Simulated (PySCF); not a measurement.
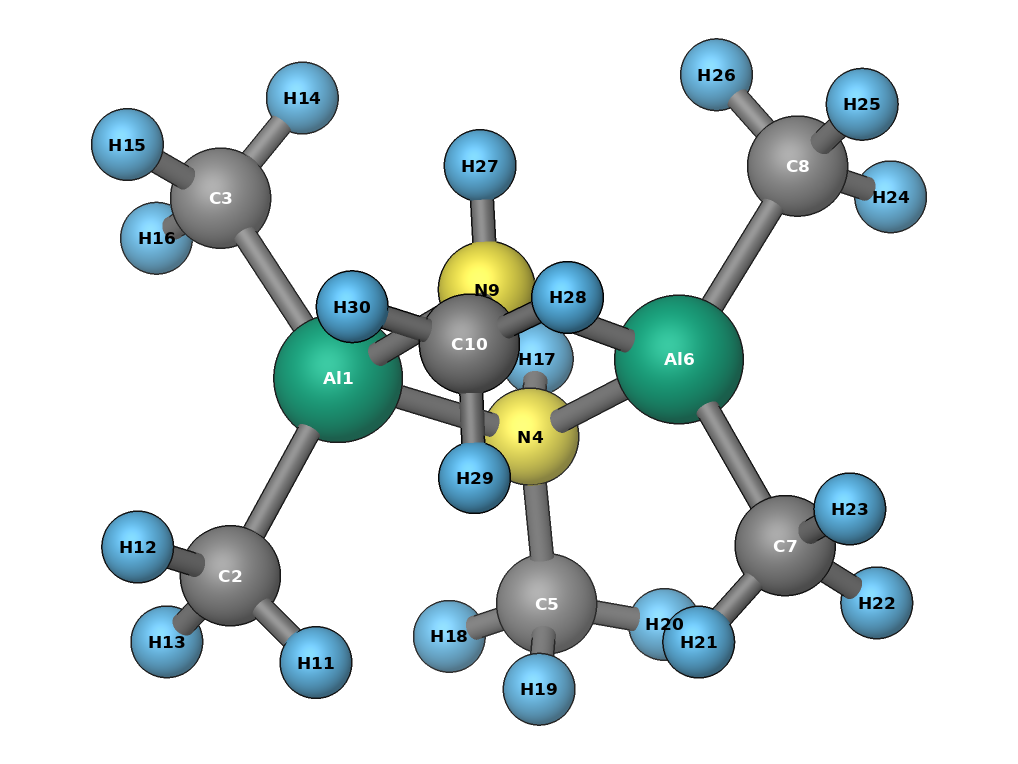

The computed structure is the end point of a PBE0-D3(BJ)/def2-SVP optimisation. No frequency run is at hand to confirm it as a minimum. Method: delta-SCF UKS SCAN, pcX-2 on the ionised atom (unc-x2c-TZVPall on a metal), pcseg-1 elsewhere, spin-free X2C (PySCF 2.14.0).

Give the core-electron binding energies (to vacuum; p and d levels without spin–orbit splitting) of Al1 1s, Al1 2p, C2 1s, N4 1s, C5 1s.

```tsv
atom	level	binding energy (eV)
Al1	1s	1565.2
Al1	2p	78.9
C2	1s	289.1
N4	1s	404.5
C5	1s	291.6
```

Time and hardware: the PySCF run behind this (30 atoms in its input) took 1.7 min of wall time on 2 threads of AMD EPYC 7R43, with a peak memory of 1.6 GiB. The host was shared with other jobs, which can slow a run.
